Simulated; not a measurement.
# Formation energy of H_i in BN

An H interstitial, placed behind an N atom, on its antibonding side (H_i) in BN (F4̄3m), in a supercell of 128 atoms, by r²SCAN. Formation energies are given with chemical potentials of the pure elements. Each straight piece belongs to one charge state, whose charge is the slope; dots mark the transition levels.

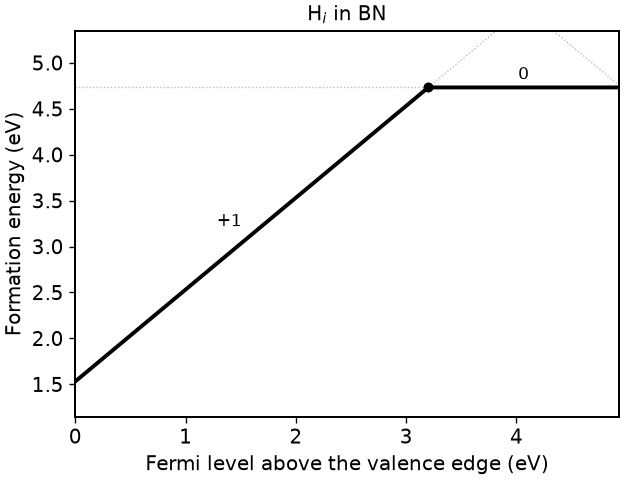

From the valence edge to the conduction edge the lowest charge state goes +1 → 0. The transition level is ε(+1/0) = 3.20 eV, counted from the valence edge. ε(0/−1) lies less than 0.2 eV outside the gap, too little to rule it out inside.

| charge state | formation energy at the valence edge (eV) | at the conduction edge (eV) |
| --- | --- | --- |
| +1 | 1.53 | 6.46 |
| 0 | 4.73 | 4.73 |
| −1 | 9.68 | 4.75 |

Charge states from +1 to −1 were run. Only this site was run; in some charge states another one may be lower. Charged states carry corrections for the periodic images and the potential's zero, of up to 0.32 eV. The gap is 4.93 eV in r²SCAN, as a rule still less than the measured one. H is taken from the pure element. If one of its compounds is more stable under these conditions, the defect costs more, by the same amount in every charge state.

Values given without a source come from calculations.

Wall times in the study that this comes from, which may hold more runs than are used here, all on 4 threads of Arm Neoverse V2, shared host:

| run | level | formula | atoms | charge | k-mesh | cutoff | runs | wall time |
| --- | --- | --- | --- | --- | --- | --- | --- | --- |
| SCF | r2SCAN | BN | 2 | 0 | 13×13×13 | 500 eV | 1 | 0.49 s |
| SCF | r2SCAN | BN | 128 | 0 | 1×1×1 | 500 eV | 1 | 15 s |
| relaxation of atoms | r2SCAN | B64HN64 | 129 | -1 | 1×1×1 | 500 eV | 1 | 3.6 min |
| relaxation of atoms | r2SCAN, spin-polarised | B64HN64 | 129 | 0 | 1×1×1 | 500 eV | 1 | 11 min |
| relaxation of atoms | r2SCAN | B64HN64 | 129 | +1 | 1×1×1 | 500 eV | 1 | 4.3 min |
| relaxation of atoms and bands | r2SCAN | BN | 2 | 0 | 4×4×4 | 500 eV | 1 | 0.96 s |
| SCF, from a saved state | r2SCAN | B64HN64 | 129 | -1 | 2×2×2 | 500 eV | 1 | 2.9 min |
| SCF, from a saved state | r2SCAN, spin-polarised | B64HN64 | 129 | 0 | 2×2×2 | 500 eV | 2 | 5.7 min each |
| SCF and fields at the nuclei, from a saved state | r2SCAN, spin-polarised | B64HN64 | 129 | 0 | 2×2×2 | 500 eV | 1 | 6.4 min |
| SCF, from a saved state | r2SCAN | B64HN64 | 129 | +1 | 2×2×2 | 500 eV | 1 | 2.8 min |
| SCF and bands | r2SCAN | BN | 2 | 0 | 8×8×8 | 500 eV | 1 | 0.89 s |
| place-levels (post-processing) | r2SCAN | B64HN64 | 129 | 0 | – | – | 1 | 0.37 s |

Each time is that of one step. Some steps read the files of earlier runs, which need not all be listed here.
